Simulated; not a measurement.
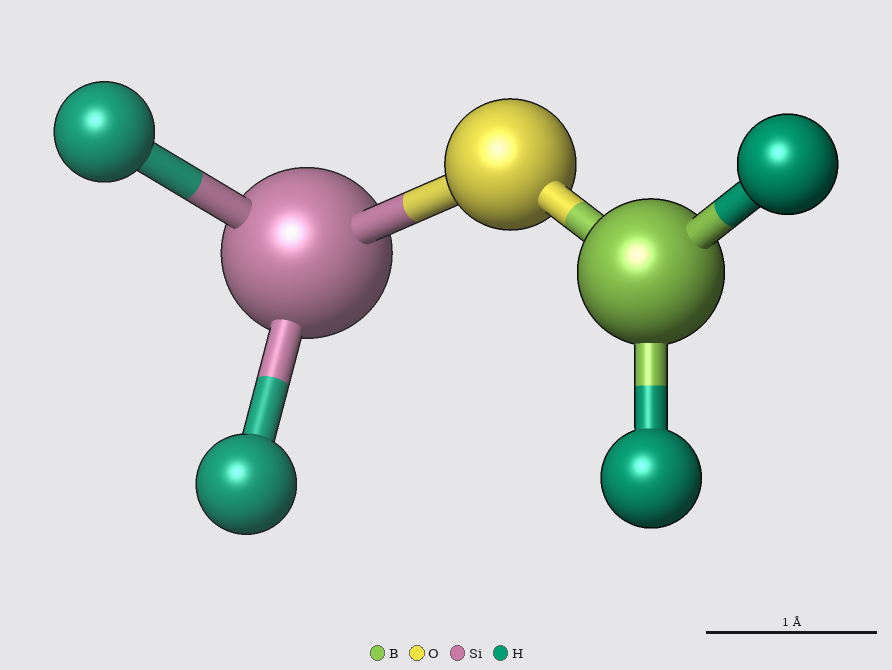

Ball-and-stick drawing of a structure.

The species has charge −1 and is a spin singlet. The computed structure is the end point of a PBE0-D4/def2-TZVPD optimisation. No frequency run is at hand to confirm it as a minimum.

Description:

Formula BH4OSi(-). This geometry has C1 symmetry. Coordination: 1 B trigonal planar; 1 O bent; 1 Si trigonal pyramidal.

Cost: the PBE0-D4/def2-TZVPD run behind this (7 atoms in its input) took 21 s on 2 threads of Arm Neoverse V2. The host was shared, and the program was a development build.
